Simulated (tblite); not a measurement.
## Run report: C7H14GeO, geometry relaxation (part 2 of 2)

The same run, continued: C7H14GeO; GFN2-xTB geometry optimisation, gas phase (tblite 0.8.0). It belongs to a series of runs on one base structure; here: constitutional isomer.

Geometry of the input (Å):
```
C  3.8239  0.8973  1.4467
C  3.0929  -0.0612  1.3722
Ge 1.9750  -1.5844  1.2793
O  0.2841  -1.0396  0.9021
C  0.2131  -0.7367  -0.4530
C  -1.1840  -0.1754  -0.8110
C  -2.2486  -1.2610  -0.6542
C  -1.5472  1.0686  0.0431
C  -0.6207  2.2522  -0.2009
H  4.4410  1.7475  1.5094
H  1.9779  -2.3241  2.6350
H  2.4767  -2.5433  0.1733
H  0.9771  0.0219  -0.7314
H  0.3997  -1.6484  -1.0758
H  -1.1723  0.1327  -1.8784
H  -3.2428  -0.8767  -0.9597
H  -2.0016  -2.1386  -1.2819
H  -2.3229  -1.6006  0.4078
H  -1.5490  0.8133  1.1273
H  -2.5812  1.3835  -0.2178
H  -1.0399  3.1584  0.3127
H  -0.5458  2.4761  -1.2867
H  0.3900  2.0656  0.2274
```

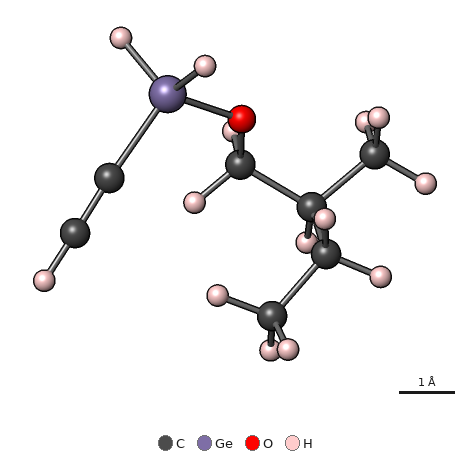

Fig. 1: The geometry at step 139 of the log (ball-and-stick view, seen at a tilt).

Trajectory as extended XYZ, continued:
```
23
Properties=species:S:1:pos:R:3:forces:R:3 step=80 energy=-763.51645
C     3.7162    0.9572    1.3611   -0.0090   0.0040   0.0020
C     3.0281   -0.0290    1.3965   -0.0080   0.0040  -0.0010
Ge    1.9016   -1.5707    1.4091    0.0010  -0.0190   0.0010
O     0.3990   -1.2327    0.5989    0.0050   0.0040   0.0060
C     0.2187   -0.7371   -0.7101    0.0100  -0.0110  -0.0060
C    -1.1904   -0.1519   -0.8591    0.0210   0.0150  -0.0030
C    -2.2267   -1.2590   -0.6701    0.0140   0.0280  -0.0080
C    -1.4403    0.9944    0.1268    0.0050  -0.0010   0.0050
C    -0.5717    2.2209   -0.1289    0.0000  -0.0020   0.0050
H     4.3287    1.8143    1.3459   -0.0040   0.0020  -0.0080
H     1.3921   -1.9059    2.7715    0.0090   0.0080  -0.0020
H     2.6556   -2.6992    0.7423   -0.0140   0.0100   0.0040
H     0.9693    0.0268   -0.9452   -0.0100   0.0080   0.0140
H     0.3421   -1.5547   -1.4314    0.0070  -0.0130  -0.0150
H    -1.2647    0.2401   -1.8807   -0.0140  -0.0020  -0.0010
H    -3.2342   -0.8552   -0.7350   -0.0060  -0.0080  -0.0030
H    -2.1091   -2.0228   -1.4359   -0.0050  -0.0080   0.0120
H    -2.0957   -1.7218    0.3048   -0.0080   0.0150  -0.0090
H    -1.2625    0.6296    1.1395   -0.0030  -0.0100   0.0000
H    -2.4913    1.2844    0.0536    0.0040   0.0000   0.0060
H    -0.8651    3.0310    0.5350   -0.0040  -0.0020   0.0070
H    -0.6827    2.5646   -1.1557    0.0010  -0.0100  -0.0080
H     0.4782    2.0035    0.0530    0.0060  -0.0120   0.0020
23
Properties=species:S:1:pos:R:3:forces:R:3 step=99 energy=-763.51984
C     3.6314    1.0102    1.2858    0.0000   0.0020   0.0060
C     2.9493    0.0230    1.3700    0.0050  -0.0040  -0.0020
Ge    1.8746   -1.5531    1.4390   -0.0130  -0.0040  -0.0220
O     0.3832   -1.3088    0.5729    0.0180  -0.0100   0.0000
C     0.2232   -0.7751   -0.7242    0.0060  -0.0070   0.0020
C    -1.1721   -0.1551   -0.8645   -0.0010  -0.0010   0.0000
C    -2.2427   -1.2339   -0.7073    0.0100  -0.0030   0.0010
C    -1.3936    0.9647    0.1574   -0.0150  -0.0030   0.0090
C    -0.5305    2.1958   -0.0876    0.0100  -0.0110  -0.0050
H     4.2394    1.8689    1.2326   -0.0150   0.0170  -0.0080
H     1.3549   -1.8453    2.8076   -0.0030  -0.0020  -0.0080
H     2.6829   -2.6782    0.8368   -0.0010  -0.0120   0.0080
H     0.9906   -0.0196   -0.9306   -0.0130   0.0200   0.0020
H     0.3402   -1.5725   -1.4689   -0.0140  -0.0290   0.0150
H    -1.2368    0.2642   -1.8754    0.0090   0.0190  -0.0050
H    -3.2356   -0.8016   -0.8134    0.0140  -0.0230   0.0050
H    -2.1200   -2.0100   -1.4601    0.0030   0.0140   0.0000
H    -2.1617   -1.6923    0.2750   -0.0030   0.0110  -0.0020
H    -1.1884    0.5692    1.1532   -0.0020  -0.0020   0.0100
H    -2.4451    1.2569    0.1252   -0.0190   0.0130  -0.0080
H    -0.7953    2.9834    0.6148    0.0090  -0.0050  -0.0130
H    -0.6763    2.5714   -1.0986   -0.0070   0.0120  -0.0030
H     0.5236    1.9648    0.0456    0.0240   0.0070   0.0170
23
Properties=species:S:1:pos:R:3:forces:R:3 step=119 energy=-763.52323
C     3.5222    1.0683    1.2117   -0.0110  -0.0120   0.0040
C     2.9047    0.0429    1.3326   -0.0080   0.0080  -0.0010
Ge    1.8656   -1.5541    1.4523    0.0060  -0.0060  -0.0100
O     0.3848   -1.3587    0.5577   -0.0110   0.0080   0.0010
C     0.2246   -0.8061   -0.7311   -0.0020  -0.0050  -0.0050
C    -1.1570   -0.1514   -0.8585    0.0000  -0.0130  -0.0040
C    -2.2467   -1.2150   -0.7347   -0.0060   0.0000   0.0060
C    -1.3602    0.9510    0.1859   -0.0030  -0.0070  -0.0090
C    -0.4759    2.1703   -0.0444    0.0040  -0.0040   0.0040
H     4.0767    1.9596    1.1251    0.0040   0.0120  -0.0050
H     1.3329   -1.8029    2.8243   -0.0050  -0.0020   0.0060
H     2.6935   -2.6969    0.9125    0.0040   0.0060  -0.0040
H     1.0073   -0.0665   -0.9396   -0.0100  -0.0010   0.0080
H     0.3120   -1.6034   -1.4800    0.0070  -0.0010  -0.0050
H    -1.2078    0.2941   -1.8595    0.0090  -0.0040   0.0040
H    -3.2304   -0.7754   -0.8845    0.0060   0.0020   0.0100
H    -2.1016   -1.9977   -1.4771   -0.0080   0.0150   0.0130
H    -2.2120   -1.6658    0.2538    0.0120  -0.0020  -0.0090
H    -1.1604    0.5354    1.1749    0.0060   0.0000   0.0000
H    -2.4066    1.2630    0.1610   -0.0100  -0.0010  -0.0100
H    -0.7154    2.9484    0.6765   -0.0080   0.0090   0.0040
H    -0.6307    2.5693   -1.0453    0.0140   0.0070   0.0040
H     0.5757    1.9187    0.0719    0.0110  -0.0060   0.0000
23
Properties=species:S:1:pos:R:3:forces:R:3 step=139 energy=-763.52624
C     3.4164    1.1173    1.1625    0.0030   0.0030   0.0060
C     2.8460    0.0692    1.3155   -0.0060   0.0090   0.0020
Ge    1.8553   -1.5563    1.4545    0.0130  -0.0110   0.0100
O     0.3721   -1.3913    0.5563   -0.0060   0.0020  -0.0070
C     0.2265   -0.8304   -0.7311   -0.0080   0.0090  -0.0090
C    -1.1442   -0.1556   -0.8655   -0.0070  -0.0010   0.0040
C    -2.2477   -1.2034   -0.7315    0.0000   0.0030  -0.0030
C    -1.3420    0.9510    0.1759   -0.0010  -0.0040   0.0020
C    -0.4181    2.1484   -0.0096    0.0050  -0.0050  -0.0020
H     3.9318    2.0295    1.0502    0.0020  -0.0020   0.0010
H     1.3312   -1.8170    2.8285    0.0000   0.0040  -0.0050
H     2.7133   -2.6781    0.9164   -0.0040   0.0090  -0.0020
H     1.0192   -0.0998   -0.9309    0.0020   0.0040  -0.0030
H     0.3092   -1.6261   -1.4825   -0.0030   0.0030  -0.0010
H    -1.1861    0.2861   -1.8687    0.0030  -0.0050   0.0110
H    -3.2272   -0.7439   -0.8421   -0.0050  -0.0060   0.0040
H    -2.1395   -1.9750   -1.4906    0.0020   0.0050  -0.0040
H    -2.1878   -1.6720    0.2475   -0.0070  -0.0020  -0.0060
H    -1.1862    0.5215    1.1670   -0.0010   0.0130   0.0080
H    -2.3773    1.2954    0.1188   -0.0050  -0.0150   0.0020
H    -0.6679    2.9242    0.7110    0.0080  -0.0010   0.0000
H    -0.5237    2.5647   -1.0097    0.0050  -0.0090  -0.0110
H     0.6216    1.8688    0.1436    0.0110  -0.0050   0.0050
23
Properties=species:S:1:pos:R:3:forces:R:3 step=159 energy=-763.52763
C     3.3910    1.1425    1.1663   -0.0010   0.0020   0.0010
C     2.8186    0.0956    1.3204    0.0060   0.0120  -0.0010
Ge    1.8486   -1.5430    1.4516   -0.0020   0.0050   0.0120
O     0.3708   -1.4048    0.5395    0.0020  -0.0050   0.0020
C     0.2183   -0.8337   -0.7426   -0.0030  -0.0010   0.0010
C    -1.1523   -0.1570   -0.8626   -0.0080   0.0060   0.0070
C    -2.2553   -1.2050   -0.7299   -0.0030  -0.0040   0.0000
C    -1.3361    0.9478    0.1825    0.0030   0.0120   0.0070
C    -0.3857    2.1249   -0.0038    0.0050   0.0030  -0.0010
H     3.9040    2.0557    1.0511   -0.0010  -0.0020   0.0070
H     1.3172   -1.8116    2.8212   -0.0010   0.0030  -0.0060
H     2.7321   -2.6472    0.9223    0.0020  -0.0110  -0.0080
H     1.0106   -0.1024   -0.9406    0.0010  -0.0020  -0.0160
H     0.2940   -1.6237   -1.5002    0.0070  -0.0060  -0.0030
H    -1.2007    0.2907   -1.8625    0.0020  -0.0020  -0.0020
H    -3.2370   -0.7432   -0.8084    0.0070  -0.0040  -0.0020
H    -2.1613   -1.9567   -1.5107   -0.0120   0.0010   0.0000
H    -2.1765   -1.6994    0.2349   -0.0030   0.0060   0.0010
H    -1.1917    0.5175    1.1750    0.0060  -0.0010  -0.0010
H    -2.3654    1.3096    0.1232    0.0020  -0.0020  -0.0090
H    -0.6319    2.9202    0.6966   -0.0060  -0.0070  -0.0010
H    -0.4611    2.5230   -1.0144   -0.0010  -0.0040   0.0060
H     0.6450    1.8273    0.1767   -0.0020  -0.0010   0.0020
23
Properties=species:S:1:pos:R:3:forces:R:3 step=179 energy=-763.52846
C     3.3968    1.1649    1.1994    0.0000  -0.0020  -0.0020
C     2.8258    0.1134    1.3256    0.0000   0.0030  -0.0020
Ge    1.8601   -1.5304    1.4370    0.0020   0.0070  -0.0010
O     0.3763   -1.3960    0.5347    0.0030   0.0020  -0.0030
C     0.2084   -0.8440   -0.7538   -0.0030   0.0000  -0.0010
C    -1.1610   -0.1628   -0.8656   -0.0010   0.0020  -0.0010
C    -2.2697   -1.2037   -0.7227    0.0010   0.0030   0.0010
C    -1.3354    0.9460    0.1772    0.0000   0.0010   0.0000
C    -0.3696    2.1115   -0.0023    0.0010   0.0000  -0.0010
H     3.9090    2.0811    1.1058   -0.0050  -0.0060   0.0050
H     1.3317   -1.8091    2.8053    0.0000  -0.0030   0.0010
H     2.7446   -2.6283    0.8939    0.0000   0.0020   0.0010
H     1.0003   -0.1191   -0.9767   -0.0030  -0.0030   0.0010
H     0.2703   -1.6466   -1.4997    0.0030   0.0010   0.0020
H    -1.2138    0.2817   -1.8668    0.0010   0.0020  -0.0010
H    -3.2479   -0.7338   -0.7923   -0.0020  -0.0020   0.0020
H    -2.1913   -1.9561   -1.5045    0.0030  -0.0020   0.0010
H    -2.1859   -1.6977    0.2418   -0.0020   0.0000   0.0010
H    -1.2026    0.5148    1.1710   -0.0010   0.0010  -0.0020
H    -2.3600    1.3194    0.1094    0.0020   0.0020  -0.0020
H    -0.6309    2.9205    0.6764    0.0040  -0.0050   0.0030
H    -0.4128    2.4924   -1.0213   -0.0010  -0.0010   0.0020
H     0.6529    1.8090    0.2139   -0.0030  -0.0030  -0.0050
```

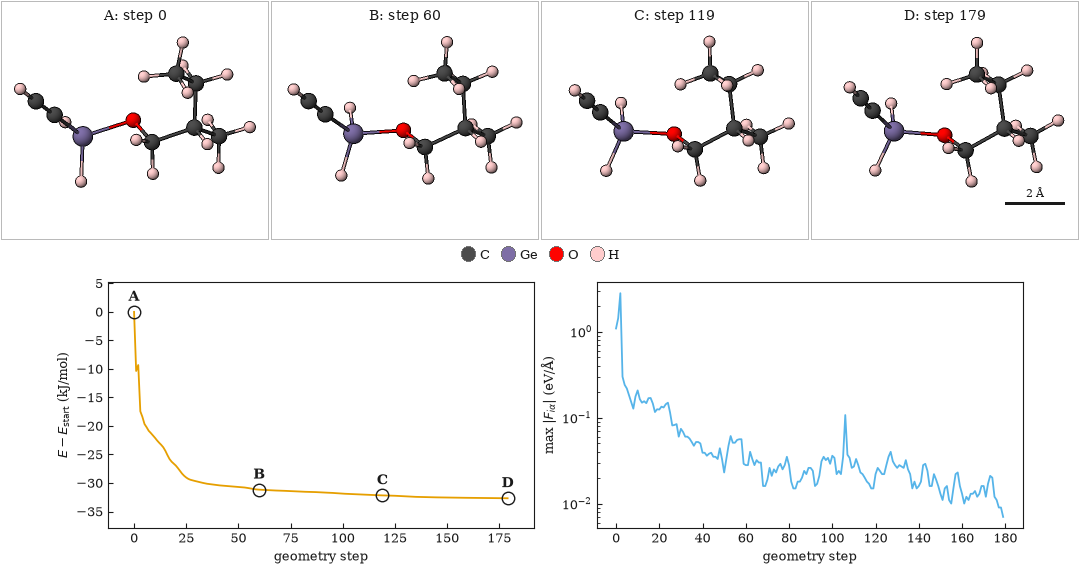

Fig. 2: Frames of the relaxation (ball-and-stick view, seen at a tilt) above the curves, on which the letters mark them (steps are counted from 0).

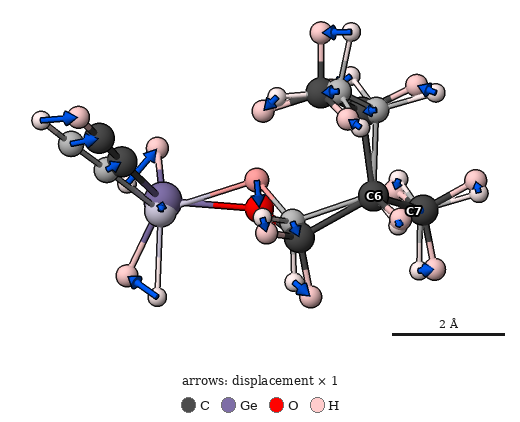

Fig. 3: Start (faint) and end (solid) with the displacements as blue arrows, at true length (ball-and-stick view, seen at a tilt). The two geometries are laid on each other by the best rigid fit. H11 moves most after the best rigid fit: 0.85 Å. Largest moves by element: H 0.85 Å, C 0.56 Å, O 0.52 Å, Ge 0.20 Å. Among the contacts that change: Ge3–O4 1.816 → 1.742 Å, Ge3–H11 1.544 → 1.493 Å, Ge3–H12 1.547 → 1.511 Å, C7–H18 1.117 → 1.087 Å. Among the angles that change: Ge3–O4–C5 108.4° → 127.2°, O4–Ge3–H11 109.1° → 100.8°, H11–Ge3–H12 109.3° → 113.6°. The energy falls by 32.7 kJ/mol in 179 geometry steps. Largest force component: 1.1 eV/Å at the start, 0.007 eV/Å at the end. (Atoms are counted from 1 in the order of the input.)

Timing: the GFN2-xTB geometry optimisation behind this (23 atoms in its input) took 1.7 s (wall time) on one thread of Arm Neoverse V1, with a peak memory of 0.18 GiB. The host was shared, so the time is rough.
